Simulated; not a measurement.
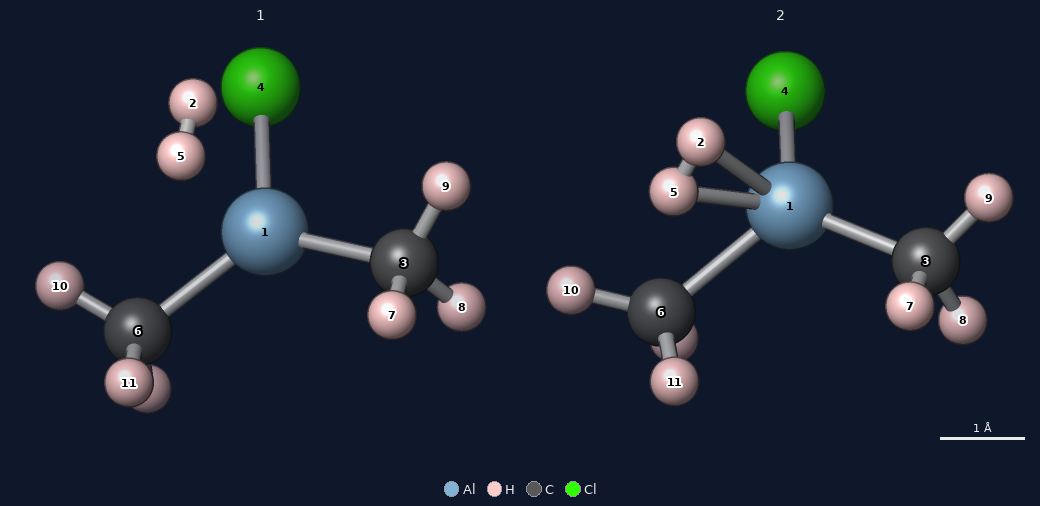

Two geometries of C$_{2}$H$_{8}$AlCl (started from a transition state, displaced along its imaginary mode), drawn at one scale. One is the start of a relaxation, the other its converged end. A ball-and-stick model, seen at a tilt.

Method: RKS PBE0-D4/def2-TZVP. Set-up: force threshold 0.005 eV/Å; at most 200 steps.

> Which of the two is the end point?

Structure 1 is the relaxed one. Over 31 accepted moves (39 points after the start) the energy falls by 86.5 kJ/mol. The largest force component goes from 3.2 to 0.0035 eV/Å. The line search rejected the trial steps at points 6, 19, 21, 22, 24, 29, 30, 38 of the run. The forces were under the threshold at step 14, but the run went on from there. The largest move after the best rigid fit is that of an H atom, 0.94 Å. By element the largest moves are H 0.94 Å, Al 0.36 Å, C 0.34 Å, Cl 0.19 Å. Among the contacts that change: Al–H 1.781 → 2.445 Å, Al–H 1.874 → 2.427 Å, Al–C 2.000 → 1.944 Å, Al–Cl 2.081 → 2.122 Å. Bonds break, among them: Al–H (1.78 → 2.45 Å). Bond angles that change, for instance: Al–C–H 95.0° → 110.2°, Al–C–H 126.9° → 111.8°, C–Al–C 115.8° → 125.7°. Groups turn about Al–C by about 20°. The run took 100 s on 4 threads of Arm Neoverse V1, with other jobs on the host.
